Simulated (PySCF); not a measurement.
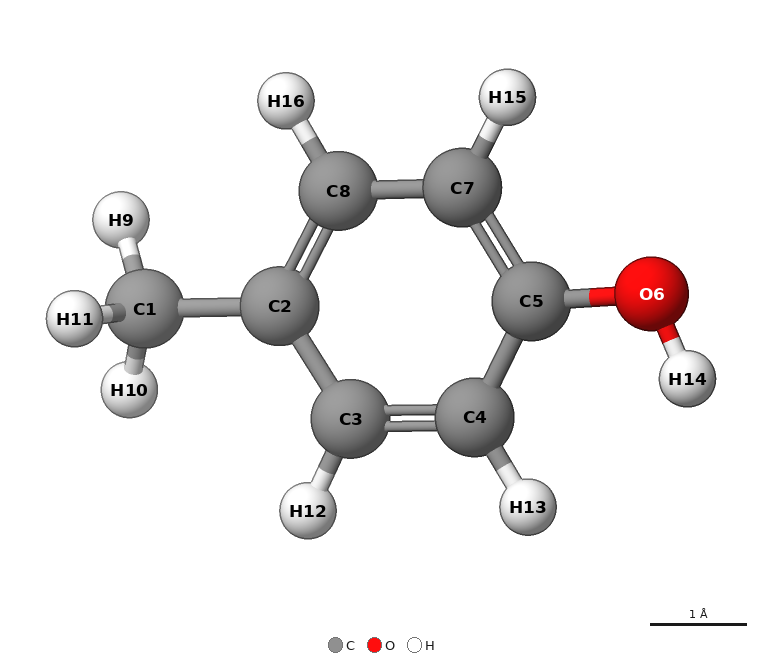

The view is orthographic, and the bar gives the scale. The geometry was computed by an optimisation with PBE0-D3(BJ)/def2-SVP. No frequency run is at hand to confirm it as a minimum.

Write Cartesian coordinates in Å in the frame of the picture: x to the right, y up, z towards the viewer, origin at the mean of the atomic positions.

```xyz
16
C7H8O
C   -2.32   0.01  -0.89
C   -0.91   0.03  -0.37
C   -0.17  -1.14  -0.21
C    1.12  -1.13   0.31
C    1.71   0.08   0.68
O    2.97   0.16   1.18
C    0.99   1.27   0.52
C   -0.30   1.23   0.01
H   -2.57   0.93  -1.43
H   -2.48  -0.84  -1.58
H   -3.05  -0.10  -0.07
H   -0.62  -2.10  -0.49
H    1.68  -2.06   0.42
H    3.34  -0.73   1.23
H    1.46   2.21   0.81
H   -0.85   2.17  -0.11
```

The PBE0-D3(BJ)/def2-SVP geometry optimisation behind this (16 atoms in its input) took 48 s of wall time on one thread (processor not recorded).
